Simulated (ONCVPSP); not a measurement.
**Copper: generating and testing an ONCV potential**

Task: generate the file, and judge it by its errors in other configurations, its logarithmic derivatives, its ghosts and its cutoff.

Program: ONCVPSP 4.0.1.1 (patched build). Reference atom: PBE, scalar-relativistic, spherical and spin-unpolarised. All values are calculated.

**1. The atom and the settings**

The settings as typed:

```
element                 : copper (Cu, Z = 29)
type                    : optimised norm-conserving Vanderbilt (ONCV)
frozen core             : [Ne]
valence charge          : 19
reference configuration : 3s2 3p6 3d10 4s1
partial waves           : 3s+4s: rc 0.95 bohr, ncon 5, nbas 9, qcut 14.3 1/bohr, 2 projectors; 3p: rc 1.10 bohr, ncon 4, nbas 9, qcut 11.6 1/bohr, 1 projector; 3d: rc 1.35 bohr, ncon 3, nbas 7, qcut 10.5 1/bohr, 2 projectors, debl 3.6 Ha; f scattering state at 0.15 Ha: rc 1.25 bohr, ncon 3, nbas 6, qcut 9.8 1/bohr, 1 projector
local potential         : polynomial inside 0.80 bohr (lpopt 4, dvloc0 4 Ha)
core correction         : Teter function, fcfact 3.75, rcfact 1.05
```

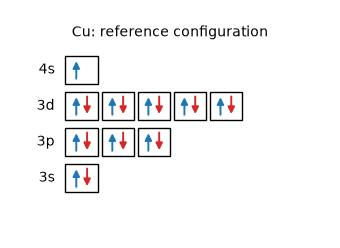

The outer shells as boxes. The arrows follow Hund's rule for the drawing; the calculation itself is spin-unpolarised.

An earlier all-electron run gives the scale for the radii.

All-electron outer shells of the reference configuration (PBE, scalar-relativistic, ld1.x):

```csv
shell,level (eV),outermost node (bohr),outermost maximum (bohr)
2p,-916.98,–,0.16
3s,-114.70,0.29,0.61
3p,-72.14,0.26,0.62
3d,-5.04,–,0.60
4s,-4.61,0.89,2.27
4p,-0.70,0.97,3.65
```

**2. The generation run**

The input, Cu.dat:

```
# ATOM AND REFERENCE CONFIGURATION
# atsym  z   nc   nv     iexc    psfile
  Cu 29.00    3    4        4      upf
#
#   n    l    f
    1    0    2.00
    2    0    2.00
    2    1    6.00
    3    0    2.00
    3    1    6.00
    3    2   10.00
    4    0    1.00
#
# PSEUDOPOTENTIAL AND OPTIMIZATION
# lmax
    3
#
#   l,   rc,      ep,       ncon, nbas, qcut
    0    0.95    0.00    5    9   14.30
    1    1.10    0.00    4    9   11.60
    2    1.35    0.00    3    7   10.50
    3    1.25    0.15    3    6    9.80
#
# LOCAL POTENTIAL
# lloc, lpopt,  rc(5),   dvloc0
    4    4    0.80    4.00
#
# VANDERBILT-KLEINMAN-BYLANDER PROJECTORs
# l, nproj, debl
    0    2    0.30
    1    1    1.80
    2    2    3.60
    3    1    2.30
#
# MODEL CORE CHARGE
# icmod, fcfact, rcfact
    3    3.75    1.05
#
# LOG DERIVATIVE ANALYSIS
# epsh1, epsh2, depsh
   -6.00    5.00    0.04
#
# OUTPUT GRID
# rlmax, drl
    6.00    0.01
#
# TEST CONFIGURATIONS
# ncnf
    4
# nvcnf
#   n    l    f
    4
    3    0    2.00
    3    1    6.00
    3    2   10.00
    4    0    0.00
#
    4
    3    0    2.00
    3    1    6.00
    3    2    9.00
    4    0    0.00
#
    4
    3    0    2.00
    3    1    6.00
    3    2    8.00
    4    0    0.00
#
    4
    3    0    2.00
    3    1    6.00
    3    2   10.00
    4    0    0.50
#
```

On the command line:

```console
$ oncvpsp.x < Cu.dat > Cu.out
```

What the program wrote to Cu.out (without the consistency checks and plot data):

```text
ONCVPSP  (Optimized Norm-Conservinng Vanderbilt PSeudopotential)
scalar-relativistic version 4.0.1.1, modified

#   n    l    f        energy (Ha)
    1    0    2.00    -3.2527452E+02
    2    0    2.00    -3.9045224E+01
    2    1    6.00    -3.3698282E+01
    3    0    2.00    -4.2152924E+00
    3    1    6.00    -2.6512387E+00
    3    2   10.00    -1.8516466E-01
    4    0    1.00    -1.6941097E-01

Reference configufation results
  iterations    31
  all-electron total energy (Ha)   -1.65484922D+03

Begin loop to  construct optimized pseudo wave functions
and semi-local pseudopoentials for all angular momenta

Calculating optimized projector #   1

 for l=   0

    Fraction of norm inside rc  0.827054
    Optimizing pswf for qcut=  14.28 a_B^-1,  ecut= 101.97 Ha
    Residual kinetic energy error=  6.08D-06 Ha

    Energy error per electron        Cutoff
         Ha          eV             Ha
         0.01000     0.27211       61.58
         0.00100     0.02721       76.88
         0.00010     0.00272       88.50
         0.00001     0.00027       98.94

Calculating optimized projector #   2

 for l=   0

    Fraction of norm inside rc  0.022015
    Optimizing pswf for qcut=  14.28 a_B^-1,  ecut= 101.97 Ha
    Residual kinetic energy error=  5.66D-07 Ha

    Energy error per electron        Cutoff
         Ha          eV             Ha
         0.01000     0.27211       39.79
         0.00100     0.02721       60.62
         0.00010     0.00272       76.71
         0.00001     0.00027       89.04

Calculating optimized projector #   1

 for l=   1

    Fraction of norm inside rc  0.874945
    Optimizing pswf for qcut=  11.61 a_B^-1,  ecut=  67.44 Ha
    Residual kinetic energy error=  7.13D-07 Ha

    Energy error per electron        Cutoff
         Ha          eV             Ha
         0.01000     0.27211       36.24
         0.00100     0.02721       45.93
         0.00010     0.00272       54.17
         0.00001     0.00027       60.66

   Wellstate for l =  2  n =  5
     eigenvalue =   3.4148
     asymptotic potential =   3.9148
     half-point radius =  2.7051

Calculating optimized projector #   1

 for l=   2

    Fraction of norm inside rc  0.767557
    Optimizing pswf for qcut=  10.50 a_B^-1,  ecut=  55.11 Ha
    Residual kinetic energy error=  4.09D-05 Ha

    Energy error per electron        Cutoff
         Ha          eV             Ha
         0.01000     0.27211       40.35
         0.00100     0.02721       46.80
         0.00010     0.00272       52.66
         0.00001     0.00027      147.29

Calculating optimized projector #   2

 for l=   2

    Fraction of norm inside rc  0.121425
    Optimizing pswf for qcut=  10.50 a_B^-1,  ecut=  55.11 Ha
    Residual kinetic energy error=  2.19D-04 Ha

    Energy error per electron        Cutoff
         Ha          eV             Ha
         0.01000     0.27211       42.76
         0.00100     0.02721       50.43
         0.00010     0.00272       69.99
         0.00001     0.00027      166.27

   Wellstate for l =  3  n =  4
     eigenvalue =   0.1500
     asymptotic potential =   0.6500
     half-point radius = 18.8176

Calculating optimized projector #   1

 for l=   3

    Fraction of norm inside rc  0.000003
    Optimizing pswf for qcut=   9.81 a_B^-1,  ecut=  48.09 Ha
    Residual kinetic energy error=  1.35D-10 Ha

    Energy error per electron        Cutoff
         Ha          eV             Ha
         0.01000     0.27211        0.26
         0.00100     0.02721        0.45
         0.00010     0.00272        1.01
         0.00001     0.00027        2.68

Construct Vanderbilt / Kleinmman-Bylander projectors

B matrix Hermiticity error, ll=   0
   1   2    4.4387E-04

  Orthonormal projector coefficients  2.5186E+01 -6.5065E-01

B matrix Hermiticity error, ll=   2
   1   2   -3.7780E-04

  Orthonormal projector coefficients -8.4107E+00 -2.7219E+00

Model core correction analysis
  based on d2Exc/dn_idn_j

d2excae - all-electron derivatives

   -4.338144D-02   -4.014180D-02   -2.757816D-02   -1.541291D-03
   -4.014198D-02   -3.848482D-02   -2.725529D-02   -1.864240D-03
   -2.757852D-02   -2.725551D-02   -2.460790D-02   -7.274296D-03
   -1.541147D-03   -1.863896D-03   -7.272240D-03   -3.482237D-02

d2excps - pseudofunction derivatives with no core correction

   -4.477859D-02   -4.234838D-02   -2.870961D-02   -1.738011D-03
   -4.234842D-02   -4.098895D-02   -2.781479D-02   -2.100976D-03
   -2.870989D-02   -2.781495D-02   -2.546756D-02   -7.183656D-03
   -1.737880D-03   -2.100653D-03   -7.181598D-03   -3.482330D-02

rms 2nd derivative error    1.175031E-03

rmatch, rhocmatch    0.3671   58.8631

Teter function model core charge with specified parameters

d2excps - pseudofunction derivatives with core correction

   -4.452439D-02   -4.183810D-02   -2.871193D-02   -1.722141D-03
   -4.183827D-02   -3.991723D-02   -2.785778D-02   -2.066821D-03
   -2.871225D-02   -2.785796D-02   -2.544101D-02   -7.185407D-03
   -1.722014D-03   -2.066493D-03   -7.183348D-03   -3.482222D-02

rms 2nd derivative error    9.105975E-04

Pseudoatom total energy -190.608052

Diagnostic tests using Vanderbilt-Kleinman-Bylander pseudopotentials
  1 or more projectors used as specified by nproj input data

   l    rcore       rmatch      e in        delta e   norm test  slope test

   0   0.9503571   0.9792120  -4.2152924  -0.0000786   1.0002455   1.0002503
   0   0.9503571   0.9792120  -0.1694110   0.0000052   1.0000153   1.0000839

   1   1.1036626   1.1371722  -2.6512387  -0.0000140   0.9999910   1.0000069

   2   1.3525947   1.3936624  -0.1851647  -0.0000749   1.0000584   0.9999532
   2   1.3525947   1.3936624   3.4148353  -0.0002336   1.0002392   1.0002392

   3   1.2513936   1.2893886   0.1500000  -0.0000193   1.0000064   1.0000064

 Testing for bound ghosts
   n   l    E NL Schr. Eq   E Basis Diag.   E Cutoff

   1   0       -4.215371       -4.215261    386.70
   2   0       -0.169406        0.379587    386.70

   2   1       -2.651253       -2.651167    249.14

   3   2       -0.185240       -0.180064    141.16

 Testing for highly-localized positive-energy ghosts
       l    <radius>/rc     E Basis Diag.   E Cutoff

Test configuration 0

   n   l     f        eae           eps        diff
   1   0  2.0000 -325.27451999
   2   0  2.0000  -39.04522397
   2   1  6.0000  -33.69828223
   3   0  2.0000   -4.21529237   -4.21537094   -7.86D-05
   3   1  6.0000   -2.65123870   -2.65125275   -1.40D-05
   3   2 10.0000   -0.18516466   -0.18523956   -7.49D-05
   4   0  1.0000   -0.16941097   -0.16940576    5.21D-06

    Total energies and differences
      AE_ref= -1.65484922D+03  AE_tst= -1.65484922D+03  dif=  0.00D+00
      PS_ref= -1.90608052D+02  PS_tst= -1.90608052D+02  dif=  5.31D-12
      PSP excitation error= -5.31D-12

Test configuration 1

   n   l     f        eae           eps        diff
   1   0  2.0000 -325.59186900
   2   0  2.0000  -39.35290449
   2   1  6.0000  -34.00678728
   3   0  2.0000   -4.53200588   -4.53146242    5.43D-04
   3   1  6.0000   -2.96913099   -2.96843047    7.01D-04
   3   2 10.0000   -0.50194273   -0.50235714   -4.14D-04

    Total energies and differences
      AE_ref= -1.65484922D+03  AE_tst= -1.65454971D+03  dif=  3.00D-01
      PS_ref= -1.90608052D+02  PS_tst= -1.90308764D+02  dif=  2.99D-01
      PSP excitation error=  2.25D-04

Test configuration 2

   n   l     f        eae           eps        diff
   1   0  2.0000 -326.21755518
   2   0  2.0000  -39.99094519
   2   1  6.0000  -34.64342349
   3   0  2.0000   -5.15541721   -5.15506024    3.57D-04
   3   1  6.0000   -3.58743895   -3.58707470    3.64D-04
   3   2  9.0000   -1.08881248   -1.08817516    6.37D-04

    Total energies and differences
      AE_ref= -1.65484922D+03  AE_tst= -1.65376575D+03  dif=  1.08D+00
      PS_ref= -1.90608052D+02  PS_tst= -1.89524569D+02  dif=  1.08D+00
      PSP excitation error= -1.39D-05

Test configuration 3

psatom: WARNING lschvkbb convergence error n,l,iter=   3   2   3
ea(ii),et,emin,emax -1.852396E-01 -2.037635E-01 -2.037635E-01 -2.037635E-01
run_config: WARNING for fully non-local PS atom, stg. 1
 WARNING no output for configuration 4

Test configuration 4

   n   l     f        eae           eps        diff
   1   0  2.0000 -325.42463590
   2   0  2.0000  -39.19106666
   2   1  6.0000  -33.84449351
   3   0  2.0000   -4.36527124   -4.36505649    2.15D-04
   3   1  6.0000   -2.80180085   -2.80148083    3.20D-04
   3   2 10.0000   -0.33555824   -0.33577804   -2.20D-04
   4   0  0.5000   -0.29759291   -0.29742048    1.72D-04

    Total energies and differences
      AE_ref= -1.65484922D+03  AE_tst= -1.65473295D+03  dif=  1.16D-01
      PS_ref= -1.90608052D+02  PS_tst= -1.90491866D+02  dif=  1.16D-01
      PSP excitation error=  9.04D-05
```

It took 4.2 s on 1 thread of Neoverse-V1, shared host.

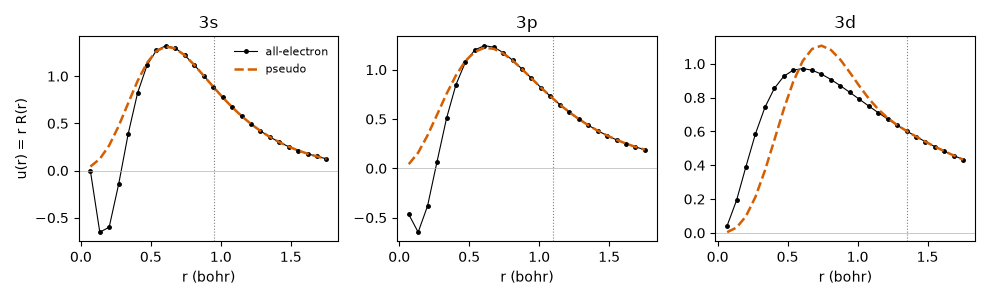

Bound waves of the atom and their pseudo partners (3s, 3p, 3d), with the matching radii dotted. The curves join 26 sampled radii, too few to resolve the innermost nodes.

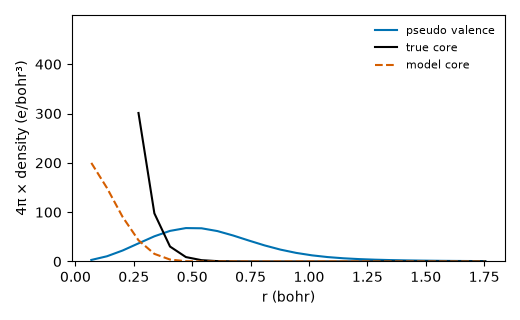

Valence density, true core and model core. The true core is left out near the nucleus, where the program caps it.

**3. The configuration tests of the same run**

1 test gave no usable energy difference (3s2 3p6 3d8 4s0).

Excitation and ionisation energies from 3s2 3p6 3d10 4s1, with the error of the potential.

```tsv
valence configuration	charge	ΔE all-electron (eV)	error AE − PS (meV)
3s2 3p6 3d10 4s0	+1	8.150	+6.1
3s2 3p6 3d9 4s0	+2	29.483	-0.4
3s2 3p6 3d10 4s0.5	+0.5	3.164	+2.5
```

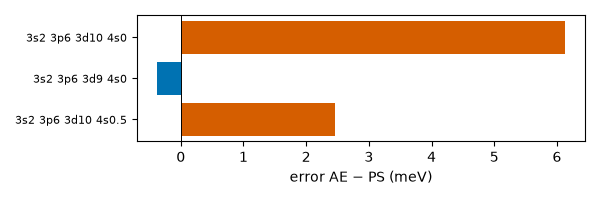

Error of the potential in each test configuration.

**4. Does it scatter like the atom?**

Taken from the files of the generation run. The phase is arctan(r·R′/R) of the radial function R, unwrapped, with energies in Ha. A pole is an energy at which the radial function vanishes at the test radius. The pseudo phase is shifted by a multiple of π to meet the all-electron one at the reference energy. Levels narrower than the energy grid can be missing from the poles. The last column is the largest difference on the grid between −0.5 and +0.5 Ha.

```tsv
channel	radius (bohr)	reference (Ha)	poles AE	poles PS	window around the reference with phases within 0.05 rad (Ha)	largest difference near zero (rad)
s	0.96	-0.17	-1.53	-1.53	the whole range	0.000
p	1.12	-2.65	-1.32	-1.32	below 3.9	0.003
d	1.37	-0.19	0.51	0.52	the whole range	0.000
f	1.27	0.15	none	none	the whole range	0.000
```

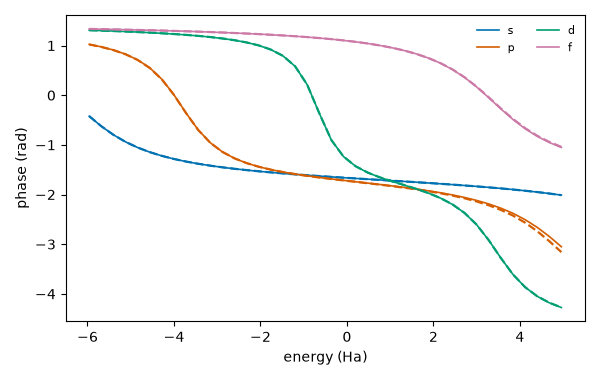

Phases by channel: all-electron solid, pseudo dashed.

**5. Plane-wave cutoff and ghosts**

From the same output: the cutoffs (Ha) at which the residual kinetic energy of the hardest occupied pseudo-wave falls to 1 and 0.1 mHa per electron are 77 Ha and 88 Ha.

The program's own ghost test: no bound ghost flagged; no localised positive-energy state flagged.

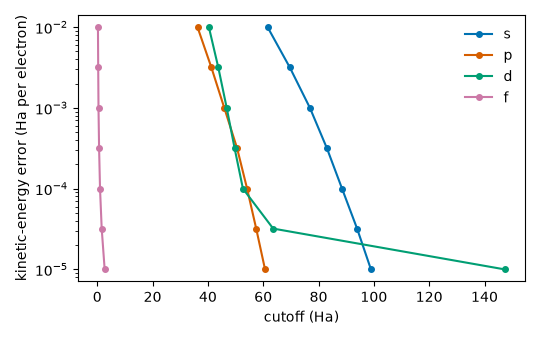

Convergence profile of the first projector's wave in each channel.

**6. Results**

```
                                                quantity                                             value
  cutoffs for 1 and 0.1 mHa per electron, occupied waves                                   77 Ha and 88 Ha
                                            bound ghosts                                        none found
                                          GHOST(+) flags                                none at low energy
                            largest test error (AE − PS)  +6.1 meV, for 3s2 3p6 3d10 4s0 (1 test unsolved)
largest phase difference near zero energy, channels read                                         0.003 rad
 rms error of d²Exc/dn², without and with the model core                                 1.18 and 0.91 mHa
```

What this shows: The worst unpolarised test, 3s2 3p6 3d10 4s0, is off by 6.1 meV on 8.2 eV; by total energies transferability rates as good where solved. Of the tests 1 gave no usable energy difference, which is a warning in itself. The potential is very hard: the looser tolerance needs 77 Ha. At the looser tolerance the 3s wave is the slowest; 4s needs 61 Ha. It is free of bound ghosts as far as tested. Near zero energy the phases of the channels with partial waves agree within 0.003 rad. These are tests on the free atom; a crystal test is still owed.
